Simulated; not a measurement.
# The potential across Au(110)-(1x2) missing row

A slab of Au(110)-(1x2) missing row between vacuum on both sides (PBE, 8 × 20 k-points in the plane). The curve is the electrostatic potential energy of an electron, averaged over planes parallel to the surface; zero is the Fermi level.

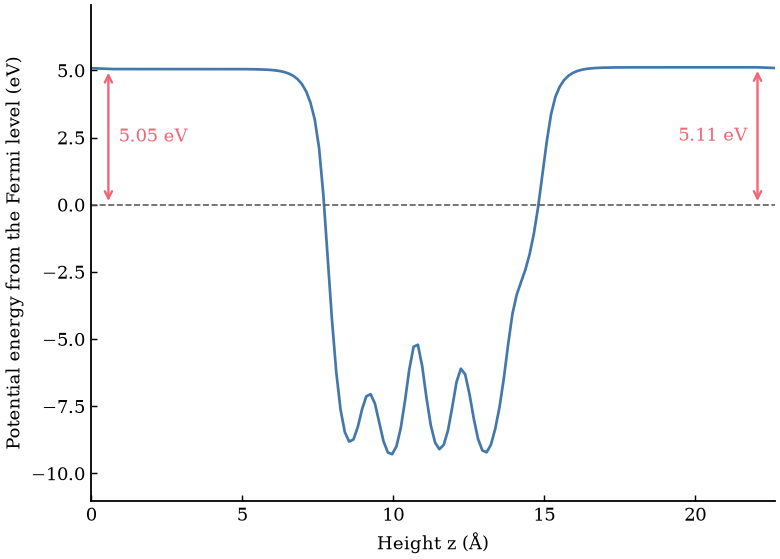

Away from the slab the potential is flat, and its height above the Fermi level is the work function: 5.11 eV on the upper face and 5.05 eV on the lower one. The difference of 0.06 eV is the step that the slab's dipole makes between its two sides. Rows are missing on the upper face alone. Near the atoms the curve depends on how their cores are smoothed; only its flat parts count here. With so few layers the work function can still change by about a tenth of an eV as the slab grows.

Unless a measurement is named, the values are calculated.

The run (SCF and DOS, PBE, Au, 9 atoms, k-mesh 8×20×1, cutoff 420 eV) took 3.7 min on 4 threads of Arm Neoverse N1, shared host.
